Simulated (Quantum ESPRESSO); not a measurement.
# Gap and tunnelling decay at a withheld lattice constant: KBeBr3, cubic perovskite type

Method. Quantum ESPRESSO 7.5 (pw.x, pwcond.x with ikind = 0), PBE, GBRV ultrasoft, cubic crystals. κ is the slowest decay along [001] at mid-gap among three points across the current.

| a (Å) | gap on the mesh (eV) | κ (1/Å) |
| --- | --- | --- |
| 4.703 | 1.189 | 0.195 |
| 4.853 | 1.117 | 0.175 |
| 5.003 | 0.989 | 0.155 |
| 5.153 | 0.829 | 0.134 |

One more run was made and is withheld. What are gap and κ at a = 5.304 Å?

**Fit.** A line through the rows at 5.003 and 5.153 Å gives a gap of 0.989 + 2.007 × (0.829 − 0.989) = 0.67 eV and κ = 0.113 1/Å. The two-band model κ = 0.5123 √(m* E_g/4) needs m* = 0.370 at 5.003 Å; with that mass and the new gap, κ = 0.127 1/Å.

**Check.** The gap is 0.657 eV and κ = 0.112 1/Å. The line misses the gap by +0.011 eV and κ by +0.8 %; the two-band estimate misses κ by +13.7 %.

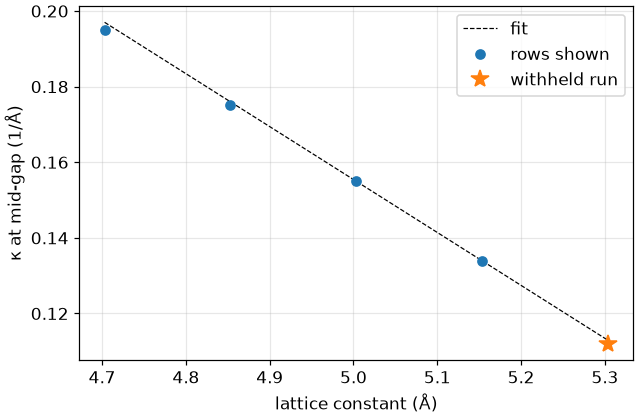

The rows shown, the fit and the withheld run.

**Limits.** The structure type is imposed. Local and semilocal gaps and decay constants are too small; no spin-orbit coupling. For an indirect gap m* is a fitting number alone.

Wall times in the study that this comes from, which may hold more runs than are used here (PBE, KBeBr3, 5 atoms), all on 4 MPI ranks of AMD EPYC 9R45 (Zen 5), shared host:

| program | run | k-mesh | cutoff | runs | wall time |
| --- | --- | --- | --- | --- | --- |
| Quantum ESPRESSO's pw.x | SCF | 6×6×6 | 40 Ry | 5 | 5.2 to 7.3 s each |
| Quantum ESPRESSO's pwcond.x | complex bands | – | – | 5 | 2 to 3.8 min each |

Each time is that of one step. Some steps read the files of earlier runs, which need not all be listed here.
